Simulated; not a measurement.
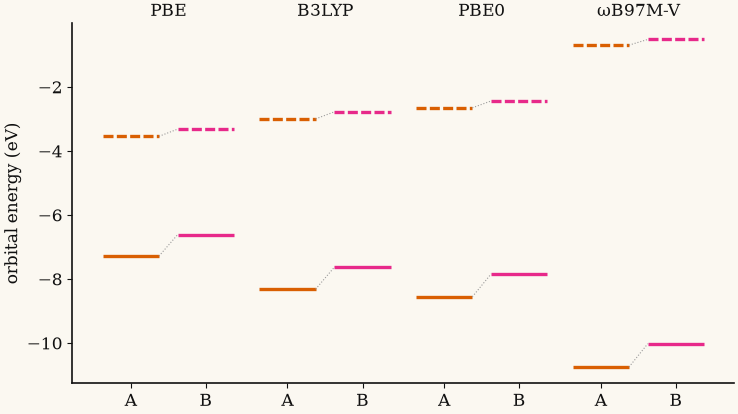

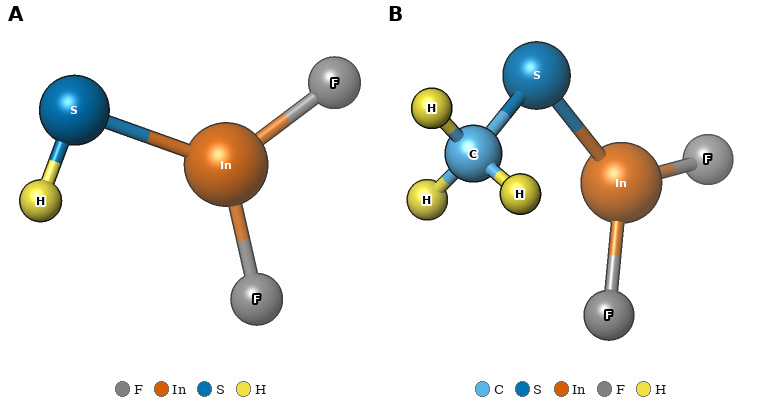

One change: A, InHSF₂ (SMILES [F][In]([F])[SH]), becomes B, CH₃F₂InS (SMILES C[S][In]([F])[F]). H on S is replaced by CH₃. HOMO (solid) and LUMO (dashed) computed in def2-TZVPP at PBE0-D4/def2-TZVP geometries, both minima by their frequencies, gas phase.

> What does the change do to HOMO and LUMO?

PBE: the HOMO rises by 0.68 eV, the LUMO rises by 0.23 eV, and the separation goes from 3.74 to 3.29 eV. B3LYP: the HOMO rises by 0.69 eV, the LUMO rises by 0.22 eV, and the separation goes from 5.32 to 4.85 eV. PBE0: the HOMO rises by 0.72 eV, the LUMO rises by 0.21 eV, and the separation goes from 5.91 to 5.41 eV. ωB97M-V: the HOMO rises by 0.73 eV, the LUMO rises by 0.18 eV, and the separation goes from 10.06 to 9.51 eV.

> Do the functionals agree on the effect?

They agree on the direction for both levels; the HOMO shift lies between 0.68 and 0.73 eV and the LUMO shift between 0.18 and 0.23 eV, while the separations themselves differ by up to 6.3 eV between functionals.

Caveats: core potentials past krypton; spin-orbit coupling is left out, and with In it can shift these values; one conformer of each flexible molecule.
